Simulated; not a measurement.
**Molecular dynamics, with input and output: BHF₂ (part 1 of 3)**

BHF₂, computed with RKS PBE0-D4/def2-SVP.

It belongs to a series of runs on one base structure; here: dynamics from the start. Figures and captions count atoms from 1; the log counts them from 0 in places.

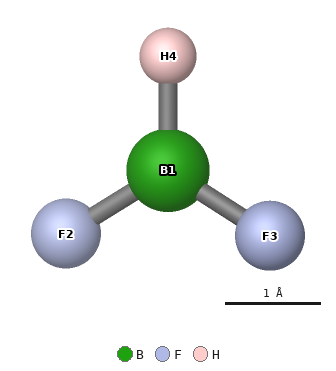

The starting structure (ball-and-stick view, seen at a tilt; atoms are numbered from 1 in the order of the input). Bond lengths as drawn: B–F 1.31 Å and B–H 1.20 Å.

## Input file
```yaml
crystal:
  periodic: [false, false, false]
  atoms:
    - { symbol: B, position_ang: [-0.004312, 0.0, -0.002492] }
    - { symbol: F, position_ang: [0.018726, 0.0, 1.309839] }
    - { symbol: F, position_ang: [1.143721, 0.0, -0.638702] }
    - { symbol: H, position_ang: [-1.045535, 0.0, -0.603644] }
basis:
  gaussian: { orbitals: def2-SVP }
hamiltonian:
  xc: pbe0
  dispersion: d4
md:
  timestep: 1.0
  n_steps: 250
  ensemble: nvt_langevin
  temperature: 300.0
  initial_velocities: maxwell_boltzmann
  seed: 613273
  friction: 0.01
  temperature_schedule:
    - { n_steps: 62, end_temperature: 300.0 }
    - { n_steps: 188, end_temperature: 75.0 }
```

Hardware: 1 thread of Arm Neoverse V1, 24 GiB of memory available, shared host.

Launched with:
```bash
dft run input.yaml --threads 1 --pin off --max-ram 2048MiB --backend cpu --events-out ev --progress --plain --runs-dir out
```

## The program's output
```
Engine: dft, aarch64-unknown-linux-gnu
Functional definition: PBE0
  parameter a = 0.25
  parameter kappa = 0.804
  parameter beta = 0.06672455060314922
  exchange = (1 - a)*pbe_x(kappa = kappa, mu = beta*pi^2/3) + a*exact_x
  correlation = pbe_c(beta = beta)
496 factors; integrals over basis functions are off by at most 4.7e-4 eV
mean field evaluation 1: about -6117.0742 eV, gradient 3.0e1 eV
mean field evaluation 2: about -6116.0689 eV, gradient 4.0e1 eV
mean field evaluation 4: about -6118.3815 eV, gradient 3.0e-1 eV
mean field evaluation 8: about -6118.3824 eV, gradient 2.6e-3 eV
mean field -6118.38243317 eV, -224.8464072304 hartree, gradient 3.0e-6 eV, S^2 0.000000; 0 other end points of the search recorded, 0 dependent functions left out
the calculation of the forces begins
reference -6118.38245067 eV, -224.8464078737 hartree; 12, 12 occupied and 35, 35 virtual orbitals, 496 factors
md step     0: t =     0.00 fs  T =   225.0 K (target 300.0 K)  F+E_penalty+E_count = -6118.40628863 eV  E_kin = 0.116334 eV  (24 SCF iters)
these checks for a lower state are left out or cut short: starts, cluster_reference, orbital_swaps, neighbouring_geometries, increment
496 factors; integrals over basis functions are off by at most 4.7e-4 eV
mean field evaluation 16: about -6118.3783 eV, gradient 7.7e-1 eV
mean field -6118.38084028 eV, -224.8463486927 hartree, gradient 4.8e-5 eV, S^2 0.000000; 0 other end points of the search recorded, 0 dependent functions left out
the calculation of the forces begins
reference -6118.38085776 eV, -224.8463493351 hartree; 12, 12 occupied and 35, 35 virtual orbitals, 496 factors
md step     1: t =     1.00 fs  T =   240.3 K (target 300.0 K)  F+E_penalty+E_count = -6118.40468222 eV  E_kin = 0.124269 eV  (22 SCF iters, 3 dispersion substeps)
[... from here on the SCF iterations and repeated set-up lines of each step are left out, up to the last step ...]
md step     2: t =     2.00 fs  T =   250.3 K (target 300.0 K)  F+E_penalty+E_count = -6118.40060567 eV  E_kin = 0.129425 eV  (22 SCF iters, 3 dispersion substeps)
md step     3: t =     3.00 fs  T =   233.5 K (target 300.0 K)  F+E_penalty+E_count = -6118.39507694 eV  E_kin = 0.120722 eV  (22 SCF iters, 3 dispersion substeps)
md step     4: t =     4.00 fs  T =   217.9 K (target 300.0 K)  F+E_penalty+E_count = -6118.38924314 eV  E_kin = 0.112661 eV  (23 SCF iters, 3 dispersion substeps)
md step     5: t =     5.00 fs  T =   241.1 K (target 300.0 K)  F+E_penalty+E_count = -6118.38311918 eV  E_kin = 0.124675 eV  (22 SCF iters, 3 dispersion substeps)
md step     6: t =     6.00 fs  T =   229.0 K (target 300.0 K)  F+E_penalty+E_count = -6118.37765094 eV  E_kin = 0.118390 eV  (23 SCF iters, 3 dispersion substeps)
md step     7: t =     7.00 fs  T =   253.8 K (target 300.0 K)  F+E_penalty+E_count = -6118.37252532 eV  E_kin = 0.131213 eV  (24 SCF iters, 3 dispersion substeps)
md step     8: t =     8.00 fs  T =   259.9 K (target 300.0 K)  F+E_penalty+E_count = -6118.36687103 eV  E_kin = 0.134372 eV  (23 SCF iters, 3 dispersion substeps)
md step     9: t =     9.00 fs  T =   231.3 K (target 300.0 K)  F+E_penalty+E_count = -6118.36078038 eV  E_kin = 0.119578 eV  (23 SCF iters, 3 dispersion substeps)
md step    10: t =    10.00 fs  T =   229.1 K (target 300.0 K)  F+E_penalty+E_count = -6118.35490659 eV  E_kin = 0.118442 eV  (23 SCF iters, 3 dispersion substeps)
md step    11: t =    11.00 fs  T =   222.0 K (target 300.0 K)  F+E_penalty+E_count = -6118.35284213 eV  E_kin = 0.114763 eV  (21 SCF iters, 3 dispersion substeps)
md step    12: t =    12.00 fs  T =   187.9 K (target 300.0 K)  F+E_penalty+E_count = -6118.35386459 eV  E_kin = 0.097152 eV  (23 SCF iters, 3 dispersion substeps)
md step    13: t =    13.00 fs  T =   205.9 K (target 300.0 K)  F+E_penalty+E_count = -6118.35475025 eV  E_kin = 0.106474 eV  (23 SCF iters, 3 dispersion substeps)
md step    14: t =    14.00 fs  T =   211.1 K (target 300.0 K)  F+E_penalty+E_count = -6118.35572691 eV  E_kin = 0.109138 eV  (23 SCF iters, 3 dispersion substeps)
md step    15: t =    15.00 fs  T =   232.2 K (target 300.0 K)  F+E_penalty+E_count = -6118.35706948 eV  E_kin = 0.120047 eV  (23 SCF iters, 3 dispersion substeps)
md step    16: t =    16.00 fs  T =   220.6 K (target 300.0 K)  F+E_penalty+E_count = -6118.35915914 eV  E_kin = 0.114035 eV  (22 SCF iters, 3 dispersion substeps)
md step    17: t =    17.00 fs  T =   224.0 K (target 300.0 K)  F+E_penalty+E_count = -6118.36264849 eV  E_kin = 0.115824 eV  (22 SCF iters, 3 dispersion substeps)
md step    18: t =    18.00 fs  T =   195.8 K (target 300.0 K)  F+E_penalty+E_count = -6118.36774191 eV  E_kin = 0.101218 eV  (22 SCF iters, 3 dispersion substeps)
md step    19: t =    19.00 fs  T =   217.8 K (target 300.0 K)  F+E_penalty+E_count = -6118.37189536 eV  E_kin = 0.112613 eV  (23 SCF iters, 3 dispersion substeps)
md step    20: t =    20.00 fs  T =   263.8 K (target 300.0 K)  F+E_penalty+E_count = -6118.37272149 eV  E_kin = 0.136413 eV  (23 SCF iters, 3 dispersion substeps)
md step    21: t =    21.00 fs  T =   244.0 K (target 300.0 K)  F+E_penalty+E_count = -6118.37093735 eV  E_kin = 0.126169 eV  (22 SCF iters, 3 dispersion substeps)
md step    22: t =    22.00 fs  T =   260.5 K (target 300.0 K)  F+E_penalty+E_count = -6118.36927497 eV  E_kin = 0.134680 eV  (24 SCF iters, 3 dispersion substeps)
md step    23: t =    23.00 fs  T =   245.3 K (target 300.0 K)  F+E_penalty+E_count = -6118.36940703 eV  E_kin = 0.126807 eV  (24 SCF iters, 3 dispersion substeps)
md step    24: t =    24.00 fs  T =   233.8 K (target 300.0 K)  F+E_penalty+E_count = -6118.37078526 eV  E_kin = 0.120904 eV  (24 SCF iters, 3 dispersion substeps)
md step    25: t =    25.00 fs  T =   253.0 K (target 300.0 K)  F+E_penalty+E_count = -6118.37480665 eV  E_kin = 0.130790 eV  (23 SCF iters, 3 dispersion substeps)
md step    26: t =    26.00 fs  T =   264.6 K (target 300.0 K)  F+E_penalty+E_count = -6118.38053559 eV  E_kin = 0.136822 eV  (23 SCF iters, 3 dispersion substeps)
md step    27: t =    27.00 fs  T =   306.8 K (target 300.0 K)  F+E_penalty+E_count = -6118.38531086 eV  E_kin = 0.158631 eV  (23 SCF iters, 3 dispersion substeps)
md step    28: t =    28.00 fs  T =   308.9 K (target 300.0 K)  F+E_penalty+E_count = -6118.38781396 eV  E_kin = 0.159706 eV  (23 SCF iters, 3 dispersion substeps)
md step    29: t =    29.00 fs  T =   293.8 K (target 300.0 K)  F+E_penalty+E_count = -6118.38780504 eV  E_kin = 0.151885 eV  (22 SCF iters, 3 dispersion substeps)
md step    30: t =    30.00 fs  T =   316.9 K (target 300.0 K)  F+E_penalty+E_count = -6118.38481754 eV  E_kin = 0.163827 eV  (23 SCF iters, 3 dispersion substeps)
md step    31: t =    31.00 fs  T =   304.5 K (target 300.0 K)  F+E_penalty+E_count = -6118.37889924 eV  E_kin = 0.157445 eV  (23 SCF iters, 3 dispersion substeps)
md step    32: t =    32.00 fs  T =   291.6 K (target 300.0 K)  F+E_penalty+E_count = -6118.37184979 eV  E_kin = 0.150748 eV  (23 SCF iters, 3 dispersion substeps)
md step    33: t =    33.00 fs  T =   273.9 K (target 300.0 K)  F+E_penalty+E_count = -6118.36259879 eV  E_kin = 0.141609 eV  (23 SCF iters, 3 dispersion substeps)
md step    34: t =    34.00 fs  T =   245.6 K (target 300.0 K)  F+E_penalty+E_count = -6118.35070234 eV  E_kin = 0.126996 eV  (23 SCF iters, 3 dispersion substeps)
md step    35: t =    35.00 fs  T =   241.5 K (target 300.0 K)  F+E_penalty+E_count = -6118.33826191 eV  E_kin = 0.124888 eV  (23 SCF iters, 3 dispersion substeps)
md step    36: t =    36.00 fs  T =   194.1 K (target 300.0 K)  F+E_penalty+E_count = -6118.32952517 eV  E_kin = 0.100383 eV  (23 SCF iters, 3 dispersion substeps)
md step    37: t =    37.00 fs  T =   181.1 K (target 300.0 K)  F+E_penalty+E_count = -6118.32639284 eV  E_kin = 0.093639 eV  (22 SCF iters, 3 dispersion substeps)
md step    38: t =    38.00 fs  T =   188.6 K (target 300.0 K)  F+E_penalty+E_count = -6118.32914089 eV  E_kin = 0.097539 eV  (23 SCF iters, 3 dispersion substeps)
md step    39: t =    39.00 fs  T =   194.5 K (target 300.0 K)  F+E_penalty+E_count = -6118.33360518 eV  E_kin = 0.100544 eV  (23 SCF iters, 3 dispersion substeps)
md step    40: t =    40.00 fs  T =   226.4 K (target 300.0 K)  F+E_penalty+E_count = -6118.33826228 eV  E_kin = 0.117044 eV  (23 SCF iters, 3 dispersion substeps)
md step    41: t =    41.00 fs  T =   292.8 K (target 300.0 K)  F+E_penalty+E_count = -6118.34333063 eV  E_kin = 0.151410 eV  (22 SCF iters, 3 dispersion substeps)
md step    42: t =    42.00 fs  T =   313.0 K (target 300.0 K)  F+E_penalty+E_count = -6118.34772391 eV  E_kin = 0.161856 eV  (22 SCF iters, 3 dispersion substeps)
md step    43: t =    43.00 fs  T =   354.3 K (target 300.0 K)  F+E_penalty+E_count = -6118.34878410 eV  E_kin = 0.183198 eV  (22 SCF iters, 3 dispersion substeps)
md step    44: t =    44.00 fs  T =   294.7 K (target 300.0 K)  F+E_penalty+E_count = -6118.34510742 eV  E_kin = 0.152365 eV  (22 SCF iters, 3 dispersion substeps)
md step    45: t =    45.00 fs  T =   304.0 K (target 300.0 K)  F+E_penalty+E_count = -6118.33940185 eV  E_kin = 0.157192 eV  (22 SCF iters, 3 dispersion substeps)
md step    46: t =    46.00 fs  T =   277.2 K (target 300.0 K)  F+E_penalty+E_count = -6118.33407642 eV  E_kin = 0.143331 eV  (23 SCF iters, 3 dispersion substeps)
md step    47: t =    47.00 fs  T =   231.4 K (target 300.0 K)  F+E_penalty+E_count = -6118.33145712 eV  E_kin = 0.119662 eV  (24 SCF iters, 3 dispersion substeps)
md step    48: t =    48.00 fs  T =   270.1 K (target 300.0 K)  F+E_penalty+E_count = -6118.33310636 eV  E_kin = 0.139678 eV  (23 SCF iters, 3 dispersion substeps)
md step    49: t =    49.00 fs  T =   273.4 K (target 300.0 K)  F+E_penalty+E_count = -6118.33764167 eV  E_kin = 0.141340 eV  (22 SCF iters, 3 dispersion substeps)
md step    50: t =    50.00 fs  T =   264.0 K (target 300.0 K)  F+E_penalty+E_count = -6118.34286446 eV  E_kin = 0.136486 eV  (22 SCF iters, 3 dispersion substeps)
md step    51: t =    51.00 fs  T =   253.1 K (target 300.0 K)  F+E_penalty+E_count = -6118.34855752 eV  E_kin = 0.130872 eV  (22 SCF iters, 3 dispersion substeps)
md step    52: t =    52.00 fs  T =   269.4 K (target 300.0 K)  F+E_penalty+E_count = -6118.35521047 eV  E_kin = 0.139286 eV  (22 SCF iters, 3 dispersion substeps)
md step    53: t =    53.00 fs  T =   258.5 K (target 300.0 K)  F+E_penalty+E_count = -6118.36242317 eV  E_kin = 0.133675 eV  (23 SCF iters, 3 dispersion substeps)
md step    54: t =    54.00 fs  T =   264.7 K (target 300.0 K)  F+E_penalty+E_count = -6118.36871584 eV  E_kin = 0.136875 eV  (22 SCF iters, 3 dispersion substeps)
md step    55: t =    55.00 fs  T =   267.0 K (target 300.0 K)  F+E_penalty+E_count = -6118.37486136 eV  E_kin = 0.138053 eV  (22 SCF iters, 3 dispersion substeps)
md step    56: t =    56.00 fs  T =   250.1 K (target 300.0 K)  F+E_penalty+E_count = -6118.38072684 eV  E_kin = 0.129288 eV  (22 SCF iters, 3 dispersion substeps)
md step    57: t =    57.00 fs  T =   237.7 K (target 300.0 K)  F+E_penalty+E_count = -6118.38581160 eV  E_kin = 0.122926 eV  (22 SCF iters, 3 dispersion substeps)
md step    58: t =    58.00 fs  T =   211.7 K (target 300.0 K)  F+E_penalty+E_count = -6118.38988177 eV  E_kin = 0.109478 eV  (22 SCF iters, 3 dispersion substeps)
md step    59: t =    59.00 fs  T =   226.9 K (target 300.0 K)  F+E_penalty+E_count = -6118.39307068 eV  E_kin = 0.117334 eV  (22 SCF iters, 3 dispersion substeps)
md step    60: t =    60.00 fs  T =   243.7 K (target 300.0 K)  F+E_penalty+E_count = -6118.39524222 eV  E_kin = 0.126014 eV  (22 SCF iters, 3 dispersion substeps)
md step    61: t =    61.00 fs  T =   233.0 K (target 300.0 K)  F+E_penalty+E_count = -6118.39348942 eV  E_kin = 0.120488 eV  (22 SCF iters, 3 dispersion substeps)
md step    62: t =    62.00 fs  T =   213.5 K (target 300.0 K)  F+E_penalty+E_count = -6118.38632039 eV  E_kin = 0.110402 eV  (22 SCF iters, 3 dispersion substeps)
md step    63: t =    63.00 fs  T =   200.2 K (target 299.4 K)  F+E_penalty+E_count = -6118.37542985 eV  E_kin = 0.103500 eV  (22 SCF iters, 3 dispersion substeps)
md step    64: t =    64.00 fs  T =   152.0 K (target 298.2 K)  F+E_penalty+E_count = -6118.36383958 eV  E_kin = 0.078579 eV  (22 SCF iters, 3 dispersion substeps)
md step    65: t =    65.00 fs  T =   141.9 K (target 297.0 K)  F+E_penalty+E_count = -6118.35523334 eV  E_kin = 0.073346 eV  (23 SCF iters, 3 dispersion substeps)
md step    66: t =    66.00 fs  T =   143.9 K (target 295.8 K)  F+E_penalty+E_count = -6118.35132204 eV  E_kin = 0.074376 eV  (23 SCF iters, 3 dispersion substeps)
md step    67: t =    67.00 fs  T =   123.3 K (target 294.6 K)  F+E_penalty+E_count = -6118.35080251 eV  E_kin = 0.063754 eV  (24 SCF iters, 3 dispersion substeps)
md step    68: t =    68.00 fs  T =   123.6 K (target 293.4 K)  F+E_penalty+E_count = -6118.35302930 eV  E_kin = 0.063903 eV  (24 SCF iters, 3 dispersion substeps)
md step    69: t =    69.00 fs  T =   148.3 K (target 292.2 K)  F+E_penalty+E_count = -6118.35570573 eV  E_kin = 0.076691 eV  (24 SCF iters, 3 dispersion substeps)
md step    70: t =    70.00 fs  T =   141.8 K (target 291.0 K)  F+E_penalty+E_count = -6118.35684195 eV  E_kin = 0.073332 eV  (24 SCF iters, 3 dispersion substeps)
md step    71: t =    71.00 fs  T =   122.6 K (target 289.8 K)  F+E_penalty+E_count = -6118.35796824 eV  E_kin = 0.063379 eV  (23 SCF iters, 3 dispersion substeps)
md step    72: t =    72.00 fs  T =   120.6 K (target 288.6 K)  F+E_penalty+E_count = -6118.35983697 eV  E_kin = 0.062346 eV  (23 SCF iters, 3 dispersion substeps)
md step    73: t =    73.00 fs  T =   124.9 K (target 287.4 K)  F+E_penalty+E_count = -6118.36175408 eV  E_kin = 0.064593 eV  (23 SCF iters, 3 dispersion substeps)
md step    74: t =    74.00 fs  T =   134.1 K (target 286.2 K)  F+E_penalty+E_count = -6118.36424278 eV  E_kin = 0.069324 eV  (23 SCF iters, 3 dispersion substeps)
md step    75: t =    75.00 fs  T =   142.4 K (target 285.0 K)  F+E_penalty+E_count = -6118.36844620 eV  E_kin = 0.073614 eV  (23 SCF iters, 3 dispersion substeps)
md step    76: t =    76.00 fs  T =   156.3 K (target 283.8 K)  F+E_penalty+E_count = -6118.37338220 eV  E_kin = 0.080803 eV  (22 SCF iters, 3 dispersion substeps)
md step    77: t =    77.00 fs  T =   159.3 K (target 282.6 K)  F+E_penalty+E_count = -6118.37705716 eV  E_kin = 0.082375 eV  (22 SCF iters, 3 dispersion substeps)
md step    78: t =    78.00 fs  T =   169.1 K (target 281.4 K)  F+E_penalty+E_count = -6118.38012277 eV  E_kin = 0.087415 eV  (22 SCF iters, 3 dispersion substeps)
md step    79: t =    79.00 fs  T =   193.8 K (target 280.3 K)  F+E_penalty+E_count = -6118.38251443 eV  E_kin = 0.100189 eV  (23 SCF iters, 3 dispersion substeps)
md step    80: t =    80.00 fs  T =   212.8 K (target 279.1 K)  F+E_penalty+E_count = -6118.38108046 eV  E_kin = 0.110036 eV  (23 SCF iters, 3 dispersion substeps)
md step    81: t =    81.00 fs  T =   214.7 K (target 277.9 K)  F+E_penalty+E_count = -6118.37540428 eV  E_kin = 0.110985 eV  (22 SCF iters, 3 dispersion substeps)
md step    82: t =    82.00 fs  T =   164.1 K (target 276.7 K)  F+E_penalty+E_count = -6118.36955487 eV  E_kin = 0.084862 eV  (22 SCF iters, 3 dispersion substeps)
md step    83: t =    83.00 fs  T =   175.9 K (target 275.5 K)  F+E_penalty+E_count = -6118.36435982 eV  E_kin = 0.090951 eV  (22 SCF iters, 3 dispersion substeps)
md step    84: t =    84.00 fs  T =   158.5 K (target 274.3 K)  F+E_penalty+E_count = -6118.36007412 eV  E_kin = 0.081969 eV  (23 SCF iters, 3 dispersion substeps)
md step    85: t =    85.00 fs  T =   164.1 K (target 273.1 K)  F+E_penalty+E_count = -6118.35862607 eV  E_kin = 0.084857 eV  (23 SCF iters, 3 dispersion substeps)
md step    86: t =    86.00 fs  T =   157.1 K (target 271.9 K)  F+E_penalty+E_count = -6118.35870800 eV  E_kin = 0.081208 eV  (23 SCF iters, 3 dispersion substeps)
md step    87: t =    87.00 fs  T =   171.1 K (target 270.7 K)  F+E_penalty+E_count = -6118.36078447 eV  E_kin = 0.088482 eV  (24 SCF iters, 3 dispersion substeps)
md step    88: t =    88.00 fs  T =   178.0 K (target 269.5 K)  F+E_penalty+E_count = -6118.36469843 eV  E_kin = 0.092011 eV  (24 SCF iters, 3 dispersion substeps)
md step    89: t =    89.00 fs  T =   185.7 K (target 268.3 K)  F+E_penalty+E_count = -6118.36886306 eV  E_kin = 0.096008 eV  (24 SCF iters, 3 dispersion substeps)
md step    90: t =    90.00 fs  T =   195.1 K (target 267.1 K)  F+E_penalty+E_count = -6118.37285631 eV  E_kin = 0.100872 eV  (22 SCF iters, 3 dispersion substeps)
md step    91: t =    91.00 fs  T =   220.5 K (target 265.9 K)  F+E_penalty+E_count = -6118.37801527 eV  E_kin = 0.113989 eV  (22 SCF iters, 3 dispersion substeps)
md step    92: t =    92.00 fs  T =   227.5 K (target 264.7 K)  F+E_penalty+E_count = -6118.38363323 eV  E_kin = 0.117648 eV  (23 SCF iters, 3 dispersion substeps)
md step    93: t =    93.00 fs  T =   245.4 K (target 263.5 K)  F+E_penalty+E_count = -6118.38924311 eV  E_kin = 0.126869 eV  (23 SCF iters, 3 dispersion substeps)
md step    94: t =    94.00 fs  T =   245.0 K (target 262.3 K)  F+E_penalty+E_count = -6118.39358294 eV  E_kin = 0.126679 eV  (22 SCF iters, 3 dispersion substeps)
md step    95: t =    95.00 fs  T =   240.6 K (target 261.1 K)  F+E_penalty+E_count = -6118.39462206 eV  E_kin = 0.124376 eV  (22 SCF iters, 3 dispersion substeps)
md step    96: t =    96.00 fs  T =   237.4 K (target 259.9 K)  F+E_penalty+E_count = -6118.39159123 eV  E_kin = 0.122765 eV  (22 SCF iters, 3 dispersion substeps)
md step    97: t =    97.00 fs  T =   219.7 K (target 258.7 K)  F+E_penalty+E_count = -6118.38572016 eV  E_kin = 0.113579 eV  (23 SCF iters, 3 dispersion substeps)
md step    98: t =    98.00 fs  T =   216.1 K (target 257.5 K)  F+E_penalty+E_count = -6118.38215455 eV  E_kin = 0.111725 eV  (22 SCF iters, 3 dispersion substeps)
md step    99: t =    99.00 fs  T =   219.0 K (target 256.3 K)  F+E_penalty+E_count = -6118.38287233 eV  E_kin = 0.113214 eV  (22 SCF iters, 3 dispersion substeps)
md step   100: t =   100.00 fs  T =   231.8 K (target 255.1 K)  F+E_penalty+E_count = -6118.38529052 eV  E_kin = 0.119845 eV  (23 SCF iters, 3 dispersion substeps)
md step   101: t =   101.00 fs  T =   222.9 K (target 253.9 K)  F+E_penalty+E_count = -6118.38741315 eV  E_kin = 0.115244 eV  (22 SCF iters, 3 dispersion substeps)
md step   102: t =   102.00 fs  T =   228.8 K (target 252.7 K)  F+E_penalty+E_count = -6118.38712300 eV  E_kin = 0.118323 eV  (22 SCF iters, 3 dispersion substeps)
md step   103: t =   103.00 fs  T =   199.6 K (target 251.5 K)  F+E_penalty+E_count = -6118.38345009 eV  E_kin = 0.103208 eV  (23 SCF iters, 3 dispersion substeps)
md step   104: t =   104.00 fs  T =   215.7 K (target 250.3 K)  F+E_penalty+E_count = -6118.37787759 eV  E_kin = 0.111523 eV  (23 SCF iters, 3 dispersion substeps)
md step   105: t =   105.00 fs  T =   198.5 K (target 249.1 K)  F+E_penalty+E_count = -6118.37166660 eV  E_kin = 0.102641 eV  (23 SCF iters, 3 dispersion substeps)
md step   106: t =   106.00 fs  T =   187.8 K (target 247.9 K)  F+E_penalty+E_count = -6118.36490803 eV  E_kin = 0.097111 eV  (23 SCF iters, 3 dispersion substeps)
md step   107: t =   107.00 fs  T =   180.8 K (target 246.7 K)  F+E_penalty+E_count = -6118.35729104 eV  E_kin = 0.093499 eV  (23 SCF iters, 3 dispersion substeps)
md step   108: t =   108.00 fs  T =   148.7 K (target 245.5 K)  F+E_penalty+E_count = -6118.35105093 eV  E_kin = 0.076900 eV  (23 SCF iters, 3 dispersion substeps)
md step   109: t =   109.00 fs  T =   137.9 K (target 244.3 K)  F+E_penalty+E_count = -6118.34868711 eV  E_kin = 0.071306 eV  (20 SCF iters, 3 dispersion substeps)
md step   110: t =   110.00 fs  T =   151.6 K (target 243.2 K)  F+E_penalty+E_count = -6118.35032148 eV  E_kin = 0.078384 eV  (23 SCF iters, 3 dispersion substeps)
md step   111: t =   111.00 fs  T =   170.2 K (target 242.0 K)  F+E_penalty+E_count = -6118.35589983 eV  E_kin = 0.087983 eV  (23 SCF iters, 3 dispersion substeps)
md step   112: t =   112.00 fs  T =   210.2 K (target 240.8 K)  F+E_penalty+E_count = -6118.36230476 eV  E_kin = 0.108659 eV  (22 SCF iters, 3 dispersion substeps)
md step   113: t =   113.00 fs  T =   238.5 K (target 239.6 K)  F+E_penalty+E_count = -6118.36645228 eV  E_kin = 0.123325 eV  (22 SCF iters, 3 dispersion substeps)
md step   114: t =   114.00 fs  T =   258.1 K (target 238.4 K)  F+E_penalty+E_count = -6118.36688633 eV  E_kin = 0.133451 eV  (22 SCF iters, 3 dispersion substeps)
md step   115: t =   115.00 fs  T =   267.3 K (target 237.2 K)  F+E_penalty+E_count = -6118.36163130 eV  E_kin = 0.138204 eV  (22 SCF iters, 3 dispersion substeps)
md step   116: t =   116.00 fs  T =   256.6 K (target 236.0 K)  F+E_penalty+E_count = -6118.35203777 eV  E_kin = 0.132698 eV  (22 SCF iters, 3 dispersion substeps)
md step   117: t =   117.00 fs  T =   242.4 K (target 234.8 K)  F+E_penalty+E_count = -6118.34004104 eV  E_kin = 0.125345 eV  (22 SCF iters, 3 dispersion substeps)
```

The PBE0-D4/def2-SVP dynamics run behind this (4 atoms in its input) took 3.1 min of wall time on one thread of Arm Neoverse V1. The machine was shared, so the time is rough. The program was a development build.
